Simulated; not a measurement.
# Magnetic starts on LiRuSe2 in the alpha-NaFeO2 structure

Aim: find out whether LiRuSe2 in the alpha-NaFeO2 structure keeps magnetic moments.

Program: an electronic-structure code. Level of theory: PBEsol with U = 1.6 eV on Ru d, ortho-atomic projectors; plane waves, U on orthogonalised atomic orbitals unless named otherwise, collinear spin, no spin–orbit coupling. Results are calculated unless marked as measured.

## (1) The starting structure

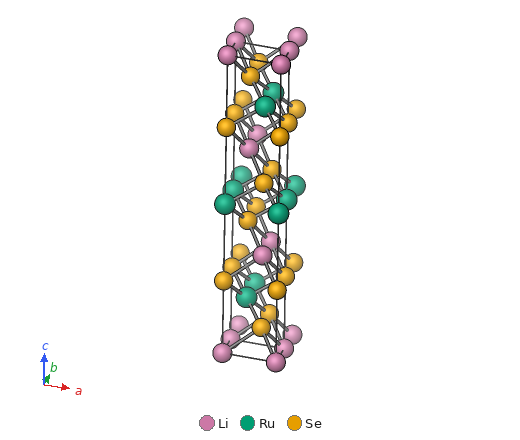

The starting structure, seen slightly off an axis (lithium pink, ruthenium teal, selenium orange). 1×2×1 cells are drawn. This picture shows the conventional cell, with its axes. Bonds to atoms that aren't drawn are left out. Some periodic images of atoms are drawn too.

This cell was built for the study (alpha-NaFeO2 prototype, lattice guessed from radii), not taken from an experiment; the compound need not form in this structure.

The cell was relaxed beforehand under PBEsol with U = 2 eV on Ru d, ortho-atomic projectors, D3(BJ) dispersion, from parallel moments.

## (2) Probe run

One run in the crystal's own cell, under PBEsol with U = 1.6 eV on Ru d, ortho-atomic projectors, shows which elements keep a moment. Transition or f elements with 0.3 μB or more enter the spin model; moments induced on other atoms do not.

input.yaml

```yaml
crystal:
  lattice:
    - [1.844161885, 1.064742611, 5.58546197]
    - [-1.844161885, 1.064742611, 5.58546197]
    - [0.0, -2.129439472, 5.58547069]
  atoms:
    - { symbol: Li, position: [0.0, 0.0, 0.0] }
    - { symbol: Ru, position: [0.5, 0.5, 0.5], spin: 2.0 }
    - { symbol: Se, position: [0.242258684, 0.242258684, 0.242258684] }
    - { symbol: Se, position: [0.757741316, 0.757741316, 0.757741316] }
magnetization:
  spin_polarized: true
kpoints:
  mp_grid: { grid: [8, 8, 8] }
hamiltonian:
  xc: pbesol
  hubbard:
    sites: [{ species: Ru, l: d, u_eff: 1.6 }]
    projectors: ortho-atomic
scf:
  occupations: { method: fermi_dirac, width: 0.05 }
output:
  eigenvalues: true
```

On the command line:

```sh
$ dft run input.yaml --threads 4 --pin off --max-ram 8192MiB --backend cpu --events-out ev --progress --plain --runs-dir out
```

Numbers of over 12 decimals in the logs are rounded to 6 here.

The program printed:

```text
basis.fft_grid_basis auto: the FFT boxes are laid along the combinations [[1, 0, -1], [0, 1, -1], [0, 0, 1]] of the cell's own vectors, 3.688, 3.688 and 5.978 Å long. The dense box has 25×25×40 points. Along the cell's own vectors, as sized, it would have 40×40×40, 2.56 times as many. Of the 12 symmetry operations that the crystal satisfies within crystal.symmetry.tolerance (time reversal apart; of a slab, those that [...]
Engine: dft, aarch64-unknown-linux-gnu
Pseudopotentials: kind: paw
Pseudopotential: Li, paw, valence charge 3, recommended cutoff 420 eV (normal), Li.paw
Pseudopotential: Ru, paw, valence charge 16, recommended cutoff 420 eV (normal), Ru.paw
Pseudopotential: Se, paw, valence charge 16, recommended cutoff 420 eV (normal), Se.paw
Functional definition: PBEsol
  exchange = pbesol_x
  correlation = pbesol_c
Crystal: 4 atoms, lattice volume = 65.803 Å³
Basis set: ecut = 420 eV, 1273 PW (Γ), FFT grids on a1−a3, a2−a3, a3
Bands: 32, of which v1, the nominal top of the filled ones, is band 26 counted from 1 (25 counted from 0)
Symmetry: 12 space group operations
Space group: R-3m (ITA 166), of the structure as read, at distance tolerance 4.0e-5 Å
Magnetic group: BNS 166.97 (UNI 1327), of the structure as read, at distance tolerance 4.0e-5 Å
k-points: 65 of 512
Non-local potential: Li, projectors of the file, l = 0: 3, l = 1: 2, l = 2: 1
Non-local potential: Ru, projectors of the file, l = 0: 3, l = 1: 2, l = 2: 2, l = 3: 1
Non-local potential: Se, projectors of the file, l = 0: 2, l = 1: 2, l = 2: 3, l = 3: 1
PAW form: soft (Blöchl's): semilocal exchange-correlation on the pseudo side does not see the compensation charge
PAW frozen core: Ru, regenerated for the run's functional, and the local potential with it (the file was generated under x = pbe(κ = 0.804, μ = 0.219515), c = pbe(β = 0.066725))
PAW frozen core: Se, regenerated for the run's functional, and the local potential with it (the file was generated under x = pbe(κ = 0.804, μ = 0.219515), c = pbe(β = 0.066725))
PAW one-centre angular grid: Li, 110 points (default); XC on 64 Gauss nodes
PAW one-centre angular grid: Ru, 590 points (default); XC on 64 Gauss nodes
PAW one-centre angular grid: Se, 590 points (default); XC on 64 Gauss nodes
Initial density: superposition of atomic densities (chi_scale 0.1, normalization cell, long waves kept (reshape's long-wave potential 0.00 eV rms))
Starting moments: Σ|m| = 2 μB on 1 of 4 sites
Initial wavefunctions: pseudopotential atomic-orbital guess
Functional: x = pbesol(κ = 0.804, μ = 0.123457), c = pbesol(β = 0.046)
iter 1 solved again at ethr=9.48e-4 eV; its pass at ethr=3.10e-3 eV (dr2=4.83e-1 eV) is discarded
[...]
iter 19 did not close the SCF: its close was put off for a magnetic moment that had not settled (scf_convergence_deferred on its scf_iter line)
SCF iter  19: F=-16868.477982 eV  HF=-16868.477982 eV  |F-HF|=4.71e-9  |Δ(HF+E_count)|=   7.99e-9  Δρ=1.19e-6 (↑1.07e-6 ↓1.19e-6)  dr2=7.45e-9  dr2_m=1.76e-10  M=0.000 μB ∫|m|=0.000 μB  β_m=0.99  ethr=9.03e-11  ⟨swp⟩=1.0  Hψ=9445  notcnv=0
SCF iter  20: F=-16868.477982 eV  HF=-16868.477982 eV  |F-HF|=1.59e-9  |Δ(HF+E_count)|=   1.06e-9  Δρ=7.29e-7 (↑7.29e-7 ↓4.17e-7)  dr2=1.90e-9  dr2_m=3.00e-11  M=0.000 μB ∫|m|=0.000 μB  ethr=1.46e-11  ⟨swp⟩=1.6  Hψ=9794  notcnv=0
SCF 1 converged in 20 iterations: F = -16868.477982 eV  dr2 = 1.90e-9
[...]
WARN: the starting moments were not kept: the SCF closed with an absolute magnetisation of 6.9e-5 μB, where they sum to 2 μB in size (1 site). That is at most 0.1 of that sum. Measured as dr2_m measures the in/out step, that magnetisation stands 1.4e-9 eV from none, at or under the dr2_threshold of 1.0e-7 eV: it is no larger than a step whose dr2_m would equal this threshold. The system may hold no moment; this SCF s [...]
SCF converged after 20 iterations
Magnetization: 0.0001 μB (25.5000 up, 25.5000 down)
Absolute magnetization: 0.0001 μB (∫|ρ↑−ρ↓|, with the PAW one-centre terms)
Spin contamination: 0.0000 ħ² per cell (⟨S²⟩ above its minimum at these occupations)
Per-site moments (μB) at R_I (Å): [(5.992098722263065e-7, 1.080680), (4.5858606969686027e-5, 1.022050), (4.276804861305241e-6, 1.022050), (4.276804861364942e-6, 1.022050)]
Free energy (F): -16868.477982 eV
Harris-Foulkes:  -16868.477982 eV  (|F-HF|=1.59e-9)
Internal energy: -16868.453017 eV  (E = F + TS)
E sigma→0 (E₀):  -16868.465500 eV
Entropy (-TS):   -0.024965 eV (-6.241 meV/atom)
Fermi energy:    11.790443 eV
--- Per-component energies (eV) ---
  E_band       = -936.580644
  E_kinetic    = 780.699335
  E_local      = -6832.329162  (includes V_loc(G=0)·N_el)
  E_nonlocal   = -869.311356
  E_hartree    = 3120.522074
  E_xc         = -408.851966
  E_vxc        = -451.526912  (∫ρ·V_xc dr)
  E_hubbard    = 1.282903  (on-site DFT+U / exact-exchange correction)
  E_vhub       = -3.337887  (the Hubbard potential's part of the band-sum identity)
  E_paw        = -7157.074485  (= ΣΔE_a)
  E_vpaw       = 198.180462  (= ΣTr[D̂ρ^β])
  E_aug_tail   = -0.001319  (compensation charges beyond the density's cutoff)
  E_ewald      = -5505.659238
  E_core_change = 2.270197  (= ΣΔE_core)
  E_smearing   = -0.024965  (= −TS)
  E_closure    = 0.000000  (closes the sum)
  Σ components = -16868.477982   (vs F -16868.477982, Δ=0.00e0)
--- Band table (eV; the first three rows and the last of 130) ---
  k-point 0 ↑: bands = [... 22 lower, 11.3829, 11.3829, 11.4586, 11.8081, 14.9441, 14.9441, 15.9528, 17.0153, ... 2 higher]
  k-point 1 ↑: bands = [... 22 lower, 10.9028, 11.6400, 11.7049, 11.9903, 13.8097, 14.5415, 16.8354, 17.7641, ... 2 higher]
  k-point 2 ↑: bands = [... 22 lower, 10.3155, 11.0545, 11.8147, 11.9749, 13.8598, 14.0895, 16.9235, 18.8988, ... 2 higher]
  k-point 64 ↓: bands = [... 22 lower, 10.1375, 11.1590, 11.1590, 11.8043, 14.9353, 14.9353, 16.9047, 17.7177, ... 2 higher]
Occupation matrices written to <dir>
```

The job ended after 6.5 s (4 threads of Arm Neoverse V2, shared host; peak memory 0.54 GiB).

No atom keeps a moment above 0.05 μB.

The run ends non-magnetic; no element reaches 0.3 μB.

## (3) Parallel start

The parallel start is run again with a narrower occupation width, which is kinder to small moments.

Edit input.yaml of step 2 so:

```diff
@@ -20,3 +20,3 @@
 scf:
-  occupations: { method: fermi_dirac, width: 0.05 }
+  occupations: { method: fermi_dirac, width: 0.04 }
 output:
```

The program printed:

```text
[...]
Crystal: 4 atoms, lattice volume = 65.803 Å³
Basis set: ecut = 420 eV, 1273 PW (Γ), FFT grids on a1−a3, a2−a3, a3
Bands: 32, of which v1, the nominal top of the filled ones, is band 26 counted from 1 (25 counted from 0)
[... 1 set-up line left out ...]
[...]
k-points: 65 of 512
[...]
Starting moments: Σ|m| = 2 μB on 1 of 4 sites
[...]
SCF iter  20: F=-16868.473447 eV  HF=-16868.473447 eV  |F-HF|=3.38e-10  |Δ(HF+E_count)|=   1.41e-8  Δρ=5.74e-7 (↑5.74e-7 ↓2.93e-7)  dr2=6.02e-10  dr2_m=3.83e-11  M=0.000 μB ∫|m|=0.000 μB  ethr=1.87e-11  ⟨swp⟩=1.0  Hψ=11980  notcnv=0
SCF 1 converged in 20 iterations: F = -16868.473447 eV  dr2 = 6.02e-10
[...]
SCF converged after 20 iterations
Magnetization: 0.0001 μB (25.5000 up, 25.5000 down)
Absolute magnetization: 0.0001 μB (∫|ρ↑−ρ↓|, with the PAW one-centre terms)
[...]
Per-site moments (μB) at R_I (Å): [(4.106479220027852e-7, 1.080680), (3.748020462363522e-5, 1.022050), (2.817651995198477e-6, 1.022050), (2.8176519953048173e-6, 1.022050)]
Free energy (F): -16868.473447 eV
[...]
Internal energy: -16868.457136 eV  (E = F + TS)
E sigma→0 (E₀):  -16868.465292 eV
Entropy (-TS):   -0.016310 eV (-4.078 meV/atom)
Fermi energy:    11.783055 eV
[...]
--- Band table (eV; the first three rows and the last of 130) ---
  k-point 0 ↑: bands = [... 22 lower, 11.3830, 11.3830, 11.4587, 11.8079, 14.9443, 14.9443, 15.9526, 17.0152, ... 2 higher]
  k-point 1 ↑: bands = [... 22 lower, 10.9028, 11.6400, 11.7050, 11.9901, 13.8100, 14.5417, 16.8353, 17.7639, ... 2 higher]
  k-point 2 ↑: bands = [... 22 lower, 10.3154, 11.0544, 11.8149, 11.9750, 13.8602, 14.0896, 16.9235, 18.8987, ... 2 higher]
  k-point 64 ↓: bands = [... 22 lower, 10.1374, 11.1590, 11.1590, 11.8042, 14.9355, 14.9355, 16.9049, 17.7177, ... 2 higher]
Occupation matrices written to <dir>
```

Wall time 6.5 s (4 threads); peak memory 0.54 GiB.

No atom keeps a moment above 0.05 μB.

The run ends non-magnetic.

## (4) Compensated q=(0,1/2,1/2) +− start

Some crystals lose a parallel moment but keep an opposed one, so this pattern is tried.

input.yaml, the sections that differ from step 3:

```yaml
crystal:
  lattice:
    - [1.844161885, 1.064742611, 5.58546197]
    - [-3.68832377, 2.129485222, 11.17092394]
    - [-1.844161885, -1.064696861, 11.17093266]
  atoms:
    - { symbol: Li, position: [0.0, 0.0, 0.0] }
    - { symbol: Li, position: [0.0, 0.5, 0.0] }
    - { symbol: Ru, position: [0.5, 0.0, 0.5], spin: 2.0 }
    - { symbol: Ru, position: [0.5, 0.5, 0.5], spin: -2.0 }
    - { symbol: Se, position: [0.242258684, 0.0, 0.242258684] }
    - { symbol: Se, position: [0.242258684, 0.5, 0.242258684] }
    - { symbol: Se, position: [0.757741316, 0.0, 0.757741316] }
    - { symbol: Se, position: [0.757741316, 0.5, 0.757741316] }
output:
  eigenvalues: true
  write_density: true
  write_potential: true
  elf: true
  volumetric_format: npy
# magnetization, kpoints, hamiltonian, scf: as in step 3
```

The program printed:

```text
[...]
Crystal: 8 atoms, lattice volume = 131.607 Å³
Basis set: ecut = 420 eV, 2571 PW (Γ), FFT grids on a1, −2a1+a2, −a2+a3
Bands: 64, of which v1, the nominal top of the filled ones, is band 51 counted from 1 (50 counted from 0)
Symmetry: 4 space group operations
[...]
k-points: 170 of 512
[...]
Starting moments: Σ|m| = 4 μB on 2 of 8 sites
[...]
k-point 1 ↑: bands = [... 47 lower, 10.9803, 11.4066, 11.6398, 11.7037, 11.9894, 13.8101, 14.1914, 14.5414, ... 9 higher]
  k-point 2 ↑: bands = [... 47 lower, 11.0540, 11.0750, 11.8035, 11.8138, 11.9747, 13.4953, 13.8601, 14.0893, ... 9 higher]
  k-point 169 ↓: bands = [... 47 lower, 10.7060, 11.6139, 11.6139, 12.3749, 12.3749, 13.3504, 13.3504, 14.6763, ... 9 higher]
Occupation matrices written to <dir>
[key lines of the parts left out:]
SCF converged after 21 iterations
Magnetization: 0.0000 μB (51.0000 up, 51.0000 down)
Free energy (F): -33736.947774 eV
Fermi energy:    11.793342 eV
```

It took 1.7 min on 4 threads; peak memory 3 GiB; 6.8 min of CPU time.

No atom keeps a moment above 0.05 μB.

The run ends non-magnetic.

## (5) Compensated q=(0,0,1/2) +− start

Some crystals lose a parallel moment but keep an opposed one, so this pattern is tried.

This run holds the same structure in another cell (b 11.955 → 5.978 Å, c 11.372 → 11.955 Å, α 18.0 → 35.9°, β 31.7 → 35.9°).

input.yaml, the sections that differ from step 4:

```yaml
crystal:
  lattice:
    - [1.844161885, 1.064742611, 5.58546197]
    - [-1.844161885, 1.064742611, 5.58546197]
    - [0.0, -4.258878944, 11.17094138]
  atoms:
    - { symbol: Li, position: [0.0, 0.0, 0.0] }
    - { symbol: Li, position: [0.0, 0.0, 0.5] }
    - { symbol: Ru, position: [0.5, 0.5, 0.25], spin: 2.0 }
    - { symbol: Ru, position: [0.5, 0.5, 0.75], spin: -2.0 }
    - { symbol: Se, position: [0.242258684, 0.242258684, 0.121129342] }
    - { symbol: Se, position: [0.242258684, 0.242258684, 0.621129342] }
    - { symbol: Se, position: [0.757741316, 0.757741316, 0.378870658] }
    - { symbol: Se, position: [0.757741316, 0.757741316, 0.878870658] }
kpoints:
  mp_grid: { grid: [8, 8, 4] }
output:
  eigenvalues: true
# magnetization, hamiltonian, scf: as in step 4
```

The program printed:

```text
[...]
Crystal: 8 atoms, lattice volume = 131.607 Å³
Basis set: ecut = 420 eV, 2573 PW (Γ)
Bands: 64, of which v1, the nominal top of the filled ones, is band 51 counted from 1 (50 counted from 0)
[... 1 set-up line left out ...]
[...]
k-points: 78 of 256
[...]
Starting moments: Σ|m| = 4 μB on 2 of 8 sites
[...]
k-point 1 ↑: bands = [... 47 lower, 11.3051, 11.6400, 11.6540, 11.7050, 11.9901, 13.8100, 14.0320, 14.1460, ... 9 higher]
  k-point 2 ↑: bands = [... 47 lower, 11.0544, 11.8149, 11.8150, 11.9751, 11.9751, 13.8602, 13.8602, 14.0896, ... 9 higher]
  k-point 77 ↓: bands = [... 47 lower, 10.6083, 11.4706, 11.4706, 12.0841, 12.0841, 13.7853, 13.7853, 14.8050, ... 9 higher]
Occupation matrices written to <dir>
[key lines of the parts left out:]
SCF converged after 22 iterations
Magnetization: 0.0000 μB (51.0000 up, 51.0000 down)
Free energy (F): -33736.946903 eV
Fermi energy:    11.783048 eV
```

Elapsed: 48 s, on 4 threads; peak memory 1.7 GiB.

No atom keeps a moment above 0.05 μB.

The run ends non-magnetic.

## (6) Summary of results

* start “parallel +”: non-magnetic
* start “compensated q=(0,1/2,1/2) +−”: non-magnetic
* start “compensated q=(0,0,1/2) +−”: non-magnetic

In words: LiRuSe2 in the alpha-NaFeO2 structure keeps no moment at this level from any start that finished. The cell was built from a prototype and relaxed; a distortion that needs a larger cell, or another structure that the compound may prefer, is not captured.

[Logs and program files are shortened in this print: banners, set-up blocks, solver, clock and traceback lines can be left out without a mark of their own.]

[Logs are printed without paths, hosts, clocks, repeated set-up lines and the standing remarks that a program may print on its own settings, such as how far it seeks lower states.]

[Hosts, paths, dates, database ids (printed as entryN), source tags and the programs' standing remarks are cut or masked in the printed files.]

[Where a cell is said to come from a database of computed structures, the database is the Materials Project.]
